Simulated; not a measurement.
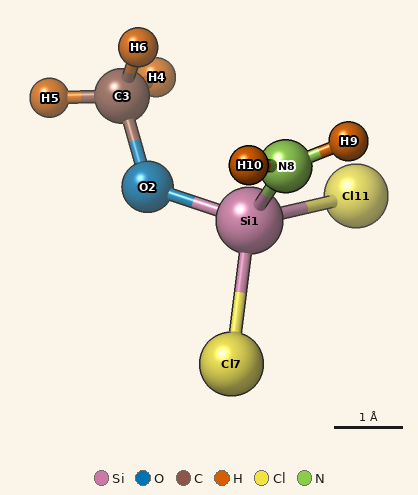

The structure as given in the input (ball-and-stick view, seen at a tilt; atoms are numbered from 1 in the order of the input). Bond lengths as drawn: Cl–Si 2.16 to 2.18 Å, C–H 1.09 to 1.10 Å, C–O 1.46 Å, H–N 1.01 Å, N–Si 1.73 Å and O–Si 1.70 Å.

**Molecular dynamics, with input and output: CH₅Cl₂NOSi (part 1 of 3)**

The run: molecular dynamics of CH₅Cl₂NOSi. Method and program: RKS B3LYP/6-31G.

It belongs to a series of runs on one base structure; here: dynamics from the start. Figures and captions count atoms from 1; the log counts them from 0 in places.

Input:
```yaml
crystal:
  periodic: [false, false, false]
  atoms:
    - { symbol: Si, position_ang: [-0.071621, 0.001717, -0.068538] }
    - { symbol: O, position_ang: [0.028328, -0.255761, 1.605694] }
    - { symbol: C, position_ang: [-1.08558, -0.348435, 2.545639] }
    - { symbol: H, position_ang: [-1.644926, -1.274342, 2.379] }
    - { symbol: H, position_ang: [-0.639017, -0.36066, 3.539632] }
    - { symbol: H, position_ang: [-1.754756, 0.512743, 2.446005] }
    - { symbol: Cl, position_ang: [1.998348, -0.10743, -0.68936] }
    - { symbol: "N", position_ang: [-0.865584, 1.472059, -0.531087] }
    - { symbol: H, position_ang: [-1.573845, 1.490225, -1.250713] }
    - { symbol: H, position_ang: [-0.564025, 2.378073, -0.201031] }
    - { symbol: Cl, position_ang: [-1.208022, -1.56939, -1.069741] }
basis:
  gaussian: { orbitals: "6-31G" }
hamiltonian:
  xc: b3lyp
md:
  timestep: 0.5
  n_steps: 150
  ensemble: nvt_langevin
  temperature: 400.0
  initial_velocities: maxwell_boltzmann
  seed: 268711
  friction: 0.02
```

Run as:
```bash
dft run input.yaml --threads 1 --pin off --max-ram 2048MiB --backend cpu --events-out ev --progress --plain --runs-dir out
```

The program's output:
```
Engine: dft, aarch64-unknown-linux-gnu
Functional definition: B3LYP
  parameter a0 = 0.2
  parameter ax = 0.72
  parameter ac = 0.81
  exchange = (1 - a0 - ax)*slater_x + ax*b88_x + a0*exact_x
  correlation = (1 - ac)*vwn_rpa_c + ac*lyp_c
989 factors; integrals over basis functions are off by at most 1.6e-4 eV
mean field evaluation 1: about -37569.1579 eV, gradient 6.8e1 eV
mean field evaluation 2: about -37551.4421 eV, gradient 1.1e2 eV
mean field evaluation 4: about -37578.6919 eV, gradient 6.2e0 eV
mean field evaluation 8: about -37578.8233 eV, gradient 3.9e-1 eV
mean field -37578.82367396 eV, -1380.9962981767 hartree, gradient 6.5e-5 eV, S^2 0.000000; 0 other end points of the search recorded, 0 dependent functions left out
the calculation of the forces begins
reference -37578.82393346 eV, -1380.9963077130 hartree; 37, 37 occupied and 39, 39 virtual orbitals, 989 factors
md step     0: t =     0.00 fs  T =   363.6 K  F+E_penalty+E_count = -37578.82367396 eV  E_kin = 0.517040 eV  (26 SCF iters)
these checks for a lower state are left out or cut short: starts, cluster_reference, orbital_swaps, neighbouring_geometries, increment
989 factors; integrals over basis functions are off by at most 1.6e-4 eV
mean field evaluation 16: about -37578.7617 eV, gradient 8.9e-1 eV
mean field -37578.81327782 eV, -1380.9959161254 hartree, gradient 2.5e-5 eV, S^2 0.000000; 0 other end points of the search recorded, 0 dependent functions left out
the calculation of the forces begins
reference -37578.81353740 eV, -1380.9959256647 hartree; 37, 37 occupied and 39, 39 virtual orbitals, 989 factors
md step     1: t =     0.50 fs  T =   345.4 K  F+E_penalty+E_count = -37578.81327782 eV  E_kin = 0.491137 eV  (30 SCF iters)
[... from here on the SCF iterations and repeated set-up lines of each step are left out, up to the last step ...]
md step     2: t =     1.00 fs  T =   339.3 K  F+E_penalty+E_count = -37578.78642946 eV  E_kin = 0.482405 eV  (31 SCF iters)
md step     3: t =     1.50 fs  T =   321.0 K  F+E_penalty+E_count = -37578.75129952 eV  E_kin = 0.456484 eV  (31 SCF iters)
md step     4: t =     2.00 fs  T =   279.3 K  F+E_penalty+E_count = -37578.71543671 eV  E_kin = 0.397099 eV  (24 SCF iters)
md step     5: t =     2.50 fs  T =   233.9 K  F+E_penalty+E_count = -37578.68364515 eV  E_kin = 0.332503 eV  (24 SCF iters)
md step     6: t =     3.00 fs  T =   239.7 K  F+E_penalty+E_count = -37578.65645429 eV  E_kin = 0.340783 eV  (25 SCF iters)
md step     7: t =     3.50 fs  T =   226.4 K  F+E_penalty+E_count = -37578.63671779 eV  E_kin = 0.321924 eV  (24 SCF iters)
md step     8: t =     4.00 fs  T =   236.7 K  F+E_penalty+E_count = -37578.62861873 eV  E_kin = 0.336500 eV  (25 SCF iters)
md step     9: t =     4.50 fs  T =   247.3 K  F+E_penalty+E_count = -37578.62691780 eV  E_kin = 0.351647 eV  (31 SCF iters)
md step    10: t =     5.00 fs  T =   282.0 K  F+E_penalty+E_count = -37578.62680201 eV  E_kin = 0.400927 eV  (31 SCF iters)
md step    11: t =     5.50 fs  T =   282.4 K  F+E_penalty+E_count = -37578.62689400 eV  E_kin = 0.401488 eV  (31 SCF iters)
md step    12: t =     6.00 fs  T =   273.8 K  F+E_penalty+E_count = -37578.62155942 eV  E_kin = 0.389251 eV  (31 SCF iters)
md step    13: t =     6.50 fs  T =   247.9 K  F+E_penalty+E_count = -37578.60899891 eV  E_kin = 0.352495 eV  (29 SCF iters)
md step    14: t =     7.00 fs  T =   246.1 K  F+E_penalty+E_count = -37578.59251248 eV  E_kin = 0.349968 eV  (29 SCF iters)
md step    15: t =     7.50 fs  T =   256.4 K  F+E_penalty+E_count = -37578.57994195 eV  E_kin = 0.364610 eV  (30 SCF iters)
md step    16: t =     8.00 fs  T =   249.5 K  F+E_penalty+E_count = -37578.57769972 eV  E_kin = 0.354707 eV  (24 SCF iters)
md step    17: t =     8.50 fs  T =   264.5 K  F+E_penalty+E_count = -37578.58651075 eV  E_kin = 0.376090 eV  (24 SCF iters)
md step    18: t =     9.00 fs  T =   303.4 K  F+E_penalty+E_count = -37578.60318277 eV  E_kin = 0.431444 eV  (29 SCF iters)
md step    19: t =     9.50 fs  T =   318.1 K  F+E_penalty+E_count = -37578.61740880 eV  E_kin = 0.452247 eV  (30 SCF iters)
md step    20: t =    10.00 fs  T =   346.7 K  F+E_penalty+E_count = -37578.62496369 eV  E_kin = 0.492897 eV  (30 SCF iters)
md step    21: t =    10.50 fs  T =   331.3 K  F+E_penalty+E_count = -37578.62334091 eV  E_kin = 0.471083 eV  (30 SCF iters)
md step    22: t =    11.00 fs  T =   346.2 K  F+E_penalty+E_count = -37578.61087088 eV  E_kin = 0.492295 eV  (31 SCF iters)
md step    23: t =    11.50 fs  T =   288.3 K  F+E_penalty+E_count = -37578.59355295 eV  E_kin = 0.409857 eV  (31 SCF iters)
md step    24: t =    12.00 fs  T =   268.4 K  F+E_penalty+E_count = -37578.57705785 eV  E_kin = 0.381566 eV  (31 SCF iters)
md step    25: t =    12.50 fs  T =   254.7 K  F+E_penalty+E_count = -37578.55732066 eV  E_kin = 0.362189 eV  (31 SCF iters)
md step    26: t =    13.00 fs  T =   255.7 K  F+E_penalty+E_count = -37578.53602011 eV  E_kin = 0.363598 eV  (31 SCF iters)
md step    27: t =    13.50 fs  T =   254.5 K  F+E_penalty+E_count = -37578.51893434 eV  E_kin = 0.361810 eV  (30 SCF iters)
md step    28: t =    14.00 fs  T =   263.3 K  F+E_penalty+E_count = -37578.50593748 eV  E_kin = 0.374368 eV  (30 SCF iters)
md step    29: t =    14.50 fs  T =   290.2 K  F+E_penalty+E_count = -37578.49586557 eV  E_kin = 0.412683 eV  (31 SCF iters)
md step    30: t =    15.00 fs  T =   291.3 K  F+E_penalty+E_count = -37578.49281363 eV  E_kin = 0.414177 eV  (31 SCF iters)
md step    31: t =    15.50 fs  T =   312.6 K  F+E_penalty+E_count = -37578.50051761 eV  E_kin = 0.444500 eV  (30 SCF iters)
md step    32: t =    16.00 fs  T =   304.2 K  F+E_penalty+E_count = -37578.51635532 eV  E_kin = 0.432585 eV  (31 SCF iters)
md step    33: t =    16.50 fs  T =   317.1 K  F+E_penalty+E_count = -37578.53180967 eV  E_kin = 0.450874 eV  (31 SCF iters)
md step    34: t =    17.00 fs  T =   349.3 K  F+E_penalty+E_count = -37578.54474457 eV  E_kin = 0.496722 eV  (30 SCF iters)
md step    35: t =    17.50 fs  T =   328.8 K  F+E_penalty+E_count = -37578.54652189 eV  E_kin = 0.467477 eV  (31 SCF iters)
md step    36: t =    18.00 fs  T =   326.8 K  F+E_penalty+E_count = -37578.52863449 eV  E_kin = 0.464634 eV  (31 SCF iters)
md step    37: t =    18.50 fs  T =   297.1 K  F+E_penalty+E_count = -37578.49885702 eV  E_kin = 0.422486 eV  (29 SCF iters)
md step    38: t =    19.00 fs  T =   282.5 K  F+E_penalty+E_count = -37578.46680084 eV  E_kin = 0.401735 eV  (30 SCF iters)
md step    39: t =    19.50 fs  T =   297.4 K  F+E_penalty+E_count = -37578.44329392 eV  E_kin = 0.422804 eV  (31 SCF iters)
md step    40: t =    20.00 fs  T =   300.0 K  F+E_penalty+E_count = -37578.43584630 eV  E_kin = 0.426610 eV  (31 SCF iters)
md step    41: t =    20.50 fs  T =   266.2 K  F+E_penalty+E_count = -37578.44292965 eV  E_kin = 0.378553 eV  (31 SCF iters)
md step    42: t =    21.00 fs  T =   261.2 K  F+E_penalty+E_count = -37578.45901611 eV  E_kin = 0.371367 eV  (31 SCF iters)
md step    43: t =    21.50 fs  T =   269.0 K  F+E_penalty+E_count = -37578.48113734 eV  E_kin = 0.382422 eV  (30 SCF iters)
md step    44: t =    22.00 fs  T =   287.9 K  F+E_penalty+E_count = -37578.50428611 eV  E_kin = 0.409326 eV  (31 SCF iters)
md step    45: t =    22.50 fs  T =   318.8 K  F+E_penalty+E_count = -37578.51956756 eV  E_kin = 0.453330 eV  (31 SCF iters)
md step    46: t =    23.00 fs  T =   338.9 K  F+E_penalty+E_count = -37578.52364323 eV  E_kin = 0.481860 eV  (30 SCF iters)
md step    47: t =    23.50 fs  T =   323.5 K  F+E_penalty+E_count = -37578.51706030 eV  E_kin = 0.459931 eV  (30 SCF iters)
md step    48: t =    24.00 fs  T =   305.6 K  F+E_penalty+E_count = -37578.50023459 eV  E_kin = 0.434480 eV  (31 SCF iters)
md step    49: t =    24.50 fs  T =   277.4 K  F+E_penalty+E_count = -37578.47306989 eV  E_kin = 0.394408 eV  (31 SCF iters)
md step    50: t =    25.00 fs  T =   250.1 K  F+E_penalty+E_count = -37578.44306581 eV  E_kin = 0.355664 eV  (31 SCF iters)
md step    51: t =    25.50 fs  T =   229.2 K  F+E_penalty+E_count = -37578.42159589 eV  E_kin = 0.325879 eV  (31 SCF iters)
md step    52: t =    26.00 fs  T =   239.8 K  F+E_penalty+E_count = -37578.41530475 eV  E_kin = 0.340965 eV  (31 SCF iters)
md step    53: t =    26.50 fs  T =   241.5 K  F+E_penalty+E_count = -37578.42378547 eV  E_kin = 0.343416 eV  (31 SCF iters)
md step    54: t =    27.00 fs  T =   262.5 K  F+E_penalty+E_count = -37578.44203547 eV  E_kin = 0.373294 eV  (31 SCF iters)
md step    55: t =    27.50 fs  T =   281.5 K  F+E_penalty+E_count = -37578.46071396 eV  E_kin = 0.400319 eV  (31 SCF iters)
md step    56: t =    28.00 fs  T =   303.0 K  F+E_penalty+E_count = -37578.47260433 eV  E_kin = 0.430864 eV  (29 SCF iters)
md step    57: t =    28.50 fs  T =   330.6 K  F+E_penalty+E_count = -37578.47161233 eV  E_kin = 0.470029 eV  (31 SCF iters)
md step    58: t =    29.00 fs  T =   333.8 K  F+E_penalty+E_count = -37578.45882718 eV  E_kin = 0.474685 eV  (31 SCF iters)
md step    59: t =    29.50 fs  T =   354.3 K  F+E_penalty+E_count = -37578.44148123 eV  E_kin = 0.503726 eV  (31 SCF iters)
md step    60: t =    30.00 fs  T =   342.2 K  F+E_penalty+E_count = -37578.42709628 eV  E_kin = 0.486553 eV  (31 SCF iters)
md step    61: t =    30.50 fs  T =   342.9 K  F+E_penalty+E_count = -37578.42170893 eV  E_kin = 0.487556 eV  (31 SCF iters)
md step    62: t =    31.00 fs  T =   350.6 K  F+E_penalty+E_count = -37578.41701580 eV  E_kin = 0.498465 eV  (31 SCF iters)
md step    63: t =    31.50 fs  T =   372.3 K  F+E_penalty+E_count = -37578.41216044 eV  E_kin = 0.529354 eV  (31 SCF iters)
md step    64: t =    32.00 fs  T =   375.8 K  F+E_penalty+E_count = -37578.40938910 eV  E_kin = 0.534318 eV  (31 SCF iters)
md step    65: t =    32.50 fs  T =   374.6 K  F+E_penalty+E_count = -37578.40684177 eV  E_kin = 0.532615 eV  (31 SCF iters)
md step    66: t =    33.00 fs  T =   363.0 K  F+E_penalty+E_count = -37578.39929385 eV  E_kin = 0.516086 eV  (31 SCF iters)
md step    67: t =    33.50 fs  T =   366.9 K  F+E_penalty+E_count = -37578.38766171 eV  E_kin = 0.521693 eV  (31 SCF iters)
md step    68: t =    34.00 fs  T =   355.8 K  F+E_penalty+E_count = -37578.37693328 eV  E_kin = 0.505956 eV  (31 SCF iters)
md step    69: t =    34.50 fs  T =   329.2 K  F+E_penalty+E_count = -37578.36326994 eV  E_kin = 0.468031 eV  (31 SCF iters)
md step    70: t =    35.00 fs  T =   298.5 K  F+E_penalty+E_count = -37578.34873832 eV  E_kin = 0.424483 eV  (31 SCF iters)
md step    71: t =    35.50 fs  T =   242.2 K  F+E_penalty+E_count = -37578.34188843 eV  E_kin = 0.344338 eV  (31 SCF iters)
md step    72: t =    36.00 fs  T =   223.5 K  F+E_penalty+E_count = -37578.34867302 eV  E_kin = 0.317851 eV  (24 SCF iters)
md step    73: t =    36.50 fs  T =   247.1 K  F+E_penalty+E_count = -37578.37072725 eV  E_kin = 0.351325 eV  (25 SCF iters)
md step    74: t =    37.00 fs  T =   273.2 K  F+E_penalty+E_count = -37578.40289836 eV  E_kin = 0.388403 eV  (31 SCF iters)
md step    75: t =    37.50 fs  T =   294.5 K  F+E_penalty+E_count = -37578.43560748 eV  E_kin = 0.418789 eV  (31 SCF iters)
md step    76: t =    38.00 fs  T =   318.2 K  F+E_penalty+E_count = -37578.46659906 eV  E_kin = 0.452475 eV  (29 SCF iters)
md step    77: t =    38.50 fs  T =   316.8 K  F+E_penalty+E_count = -37578.49005900 eV  E_kin = 0.450443 eV  (31 SCF iters)
md step    78: t =    39.00 fs  T =   312.2 K  F+E_penalty+E_count = -37578.50373739 eV  E_kin = 0.443889 eV  (31 SCF iters)
md step    79: t =    39.50 fs  T =   335.8 K  F+E_penalty+E_count = -37578.51122978 eV  E_kin = 0.477405 eV  (31 SCF iters)
md step    80: t =    40.00 fs  T =   368.1 K  F+E_penalty+E_count = -37578.51525864 eV  E_kin = 0.523446 eV  (30 SCF iters)
md step    81: t =    40.50 fs  T =   368.2 K  F+E_penalty+E_count = -37578.51867540 eV  E_kin = 0.523569 eV  (31 SCF iters)
md step    82: t =    41.00 fs  T =   410.9 K  F+E_penalty+E_count = -37578.52603713 eV  E_kin = 0.584273 eV  (30 SCF iters)
md step    83: t =    41.50 fs  T =   438.0 K  F+E_penalty+E_count = -37578.54053584 eV  E_kin = 0.622813 eV  (31 SCF iters)
md step    84: t =    42.00 fs  T =   451.8 K  F+E_penalty+E_count = -37578.55958673 eV  E_kin = 0.642344 eV  (31 SCF iters)
md step    85: t =    42.50 fs  T =   456.0 K  F+E_penalty+E_count = -37578.58058749 eV  E_kin = 0.648375 eV  (32 SCF iters)
md step    86: t =    43.00 fs  T =   477.0 K  F+E_penalty+E_count = -37578.59960576 eV  E_kin = 0.678176 eV  (32 SCF iters)
md step    87: t =    43.50 fs  T =   510.4 K  F+E_penalty+E_count = -37578.60936986 eV  E_kin = 0.725776 eV  (32 SCF iters)
md step    88: t =    44.00 fs  T =   474.6 K  F+E_penalty+E_count = -37578.60505270 eV  E_kin = 0.674880 eV  (32 SCF iters)
md step    89: t =    44.50 fs  T =   442.0 K  F+E_penalty+E_count = -37578.59089177 eV  E_kin = 0.628457 eV  (32 SCF iters)
md step    90: t =    45.00 fs  T =   425.8 K  F+E_penalty+E_count = -37578.57008438 eV  E_kin = 0.605471 eV  (32 SCF iters)
md step    91: t =    45.50 fs  T =   394.0 K  F+E_penalty+E_count = -37578.54257257 eV  E_kin = 0.560243 eV  (32 SCF iters)
md step    92: t =    46.00 fs  T =   379.8 K  F+E_penalty+E_count = -37578.51117460 eV  E_kin = 0.540082 eV  (32 SCF iters)
md step    93: t =    46.50 fs  T =   369.1 K  F+E_penalty+E_count = -37578.47902157 eV  E_kin = 0.524811 eV  (32 SCF iters)
md step    94: t =    47.00 fs  T =   376.4 K  F+E_penalty+E_count = -37578.44804277 eV  E_kin = 0.535135 eV  (32 SCF iters)
md step    95: t =    47.50 fs  T =   359.6 K  F+E_penalty+E_count = -37578.42330758 eV  E_kin = 0.511286 eV  (29 SCF iters)
md step    96: t =    48.00 fs  T =   326.7 K  F+E_penalty+E_count = -37578.41350632 eV  E_kin = 0.464511 eV  (32 SCF iters)
md step    97: t =    48.50 fs  T =   319.4 K  F+E_penalty+E_count = -37578.41896487 eV  E_kin = 0.454182 eV  (32 SCF iters)
md step    98: t =    49.00 fs  T =   319.7 K  F+E_penalty+E_count = -37578.43351234 eV  E_kin = 0.454631 eV  (30 SCF iters)
md step    99: t =    49.50 fs  T =   321.9 K  F+E_penalty+E_count = -37578.44904832 eV  E_kin = 0.457687 eV  (30 SCF iters)
md step   100: t =    50.00 fs  T =   351.6 K  F+E_penalty+E_count = -37578.45961846 eV  E_kin = 0.499995 eV  (31 SCF iters)
md step   101: t =    50.50 fs  T =   329.4 K  F+E_penalty+E_count = -37578.46121668 eV  E_kin = 0.468367 eV  (31 SCF iters)
md step   102: t =    51.00 fs  T =   323.5 K  F+E_penalty+E_count = -37578.45593696 eV  E_kin = 0.459960 eV  (31 SCF iters)
md step   103: t =    51.50 fs  T =   296.8 K  F+E_penalty+E_count = -37578.44767594 eV  E_kin = 0.421969 eV  (31 SCF iters)
md step   104: t =    52.00 fs  T =   328.3 K  F+E_penalty+E_count = -37578.44777398 eV  E_kin = 0.466801 eV  (31 SCF iters)
md step   105: t =    52.50 fs  T =   358.7 K  F+E_penalty+E_count = -37578.46500556 eV  E_kin = 0.510073 eV  (31 SCF iters)
md step   106: t =    53.00 fs  T =   397.9 K  F+E_penalty+E_count = -37578.49624854 eV  E_kin = 0.565727 eV  (31 SCF iters)
md step   107: t =    53.50 fs  T =   424.3 K  F+E_penalty+E_count = -37578.53110662 eV  E_kin = 0.603288 eV  (30 SCF iters)
md step   108: t =    54.00 fs  T =   419.2 K  F+E_penalty+E_count = -37578.55842749 eV  E_kin = 0.596093 eV  (31 SCF iters)
md step   109: t =    54.50 fs  T =   400.7 K  F+E_penalty+E_count = -37578.57348724 eV  E_kin = 0.569763 eV  (31 SCF iters)
md step   110: t =    55.00 fs  T =   398.0 K  F+E_penalty+E_count = -37578.57944101 eV  E_kin = 0.565895 eV  (31 SCF iters)
md step   111: t =    55.50 fs  T =   377.4 K  F+E_penalty+E_count = -37578.57895803 eV  E_kin = 0.536579 eV  (31 SCF iters)
md step   112: t =    56.00 fs  T =   384.0 K  F+E_penalty+E_count = -37578.56908071 eV  E_kin = 0.546020 eV  (31 SCF iters)
md step   113: t =    56.50 fs  T =   344.7 K  F+E_penalty+E_count = -37578.54949573 eV  E_kin = 0.490143 eV  (31 SCF iters)
md step   114: t =    57.00 fs  T =   362.2 K  F+E_penalty+E_count = -37578.53090730 eV  E_kin = 0.514978 eV  (29 SCF iters)
md step   115: t =    57.50 fs  T =   316.1 K  F+E_penalty+E_count = -37578.51890599 eV  E_kin = 0.449414 eV  (31 SCF iters)
md step   116: t =    58.00 fs  T =   315.9 K  F+E_penalty+E_count = -37578.50980594 eV  E_kin = 0.449103 eV  (31 SCF iters)
md step   117: t =    58.50 fs  T =   300.7 K  F+E_penalty+E_count = -37578.49965822 eV  E_kin = 0.427551 eV  (31 SCF iters)
md step   118: t =    59.00 fs  T =   289.0 K  F+E_penalty+E_count = -37578.48621300 eV  E_kin = 0.410869 eV  (30 SCF iters)
md step   119: t =    59.50 fs  T =   266.7 K  F+E_penalty+E_count = -37578.46837954 eV  E_kin = 0.379220 eV  (31 SCF iters)
md step   120: t =    60.00 fs  T =   242.0 K  F+E_penalty+E_count = -37578.44864980 eV  E_kin = 0.344034 eV  (30 SCF iters)
md step   121: t =    60.50 fs  T =   227.9 K  F+E_penalty+E_count = -37578.43123381 eV  E_kin = 0.324101 eV  (31 SCF iters)
md step   122: t =    61.00 fs  T =   229.1 K  F+E_penalty+E_count = -37578.42075861 eV  E_kin = 0.325808 eV  (31 SCF iters)
md step   123: t =    61.50 fs  T =   213.2 K  F+E_penalty+E_count = -37578.42101810 eV  E_kin = 0.303146 eV  (31 SCF iters)
md step   124: t =    62.00 fs  T =   229.2 K  F+E_penalty+E_count = -37578.43150422 eV  E_kin = 0.325956 eV  (31 SCF iters)
md step   125: t =    62.50 fs  T =   254.7 K  F+E_penalty+E_count = -37578.44163024 eV  E_kin = 0.362093 eV  (31 SCF iters)
md step   126: t =    63.00 fs  T =   276.8 K  F+E_penalty+E_count = -37578.44352565 eV  E_kin = 0.393623 eV  (31 SCF iters)
md step   127: t =    63.50 fs  T =   247.9 K  F+E_penalty+E_count = -37578.43604139 eV  E_kin = 0.352543 eV  (31 SCF iters)
md step   128: t =    64.00 fs  T =   243.6 K  F+E_penalty+E_count = -37578.42450027 eV  E_kin = 0.346417 eV  (31 SCF iters)
md step   129: t =    64.50 fs  T =   256.6 K  F+E_penalty+E_count = -37578.42122025 eV  E_kin = 0.364902 eV  (31 SCF iters)
md step   130: t =    65.00 fs  T =   262.6 K  F+E_penalty+E_count = -37578.42896610 eV  E_kin = 0.373397 eV  (31 SCF iters)
md step   131: t =    65.50 fs  T =   282.9 K  F+E_penalty+E_count = -37578.44507065 eV  E_kin = 0.402204 eV  (31 SCF iters)
md step   132: t =    66.00 fs  T =   306.6 K  F+E_penalty+E_count = -37578.47079986 eV  E_kin = 0.435991 eV  (31 SCF iters)
md step   133: t =    66.50 fs  T =   349.5 K  F+E_penalty+E_count = -37578.50499719 eV  E_kin = 0.496972 eV  (29 SCF iters)
md step   134: t =    67.00 fs  T =   354.3 K  F+E_penalty+E_count = -37578.54070210 eV  E_kin = 0.503828 eV  (31 SCF iters)
md step   135: t =    67.50 fs  T =   359.2 K  F+E_penalty+E_count = -37578.56983224 eV  E_kin = 0.510767 eV  (31 SCF iters)
md step   136: t =    68.00 fs  T =   360.3 K  F+E_penalty+E_count = -37578.58797273 eV  E_kin = 0.512259 eV  (30 SCF iters)
md step   137: t =    68.50 fs  T =   344.4 K  F+E_penalty+E_count = -37578.59559849 eV  E_kin = 0.489621 eV  (30 SCF iters)
md step   138: t =    69.00 fs  T =   326.2 K  F+E_penalty+E_count = -37578.59625381 eV  E_kin = 0.463820 eV  (31 SCF iters)
md step   139: t =    69.50 fs  T =   338.2 K  F+E_penalty+E_count = -37578.59521049 eV  E_kin = 0.480818 eV  (31 SCF iters)
md step   140: t =    70.00 fs  T =   326.0 K  F+E_penalty+E_count = -37578.59587382 eV  E_kin = 0.463538 eV  (31 SCF iters)
md step   141: t =    70.50 fs  T =   338.5 K  F+E_penalty+E_count = -37578.60366651 eV  E_kin = 0.481272 eV  (30 SCF iters)
md step   142: t =    71.00 fs  T =   348.4 K  F+E_penalty+E_count = -37578.61569201 eV  E_kin = 0.495329 eV  (31 SCF iters)
md step   143: t =    71.50 fs  T =   372.1 K  F+E_penalty+E_count = -37578.62306180 eV  E_kin = 0.529103 eV  (31 SCF iters)
md step   144: t =    72.00 fs  T =   404.8 K  F+E_penalty+E_count = -37578.62536097 eV  E_kin = 0.575623 eV  (31 SCF iters)
md step   145: t =    72.50 fs  T =   414.9 K  F+E_penalty+E_count = -37578.62308007 eV  E_kin = 0.589944 eV  (31 SCF iters)
md step   146: t =    73.00 fs  T =   432.1 K  F+E_penalty+E_count = -37578.61151267 eV  E_kin = 0.614371 eV  (31 SCF iters)
md step   147: t =    73.50 fs  T =   446.5 K  F+E_penalty+E_count = -37578.59412042 eV  E_kin = 0.634885 eV  (30 SCF iters)
md step   148: t =    74.00 fs  T =   435.5 K  F+E_penalty+E_count = -37578.57624888 eV  E_kin = 0.619169 eV  (31 SCF iters)
```

Run time: the B3LYP/6-31G dynamics run behind this (11 atoms in its input) needed 15 min (wall time) on one thread of Arm Neoverse V1, with a peak memory of 0.19 GiB. The host was shared, and the program was a development build.
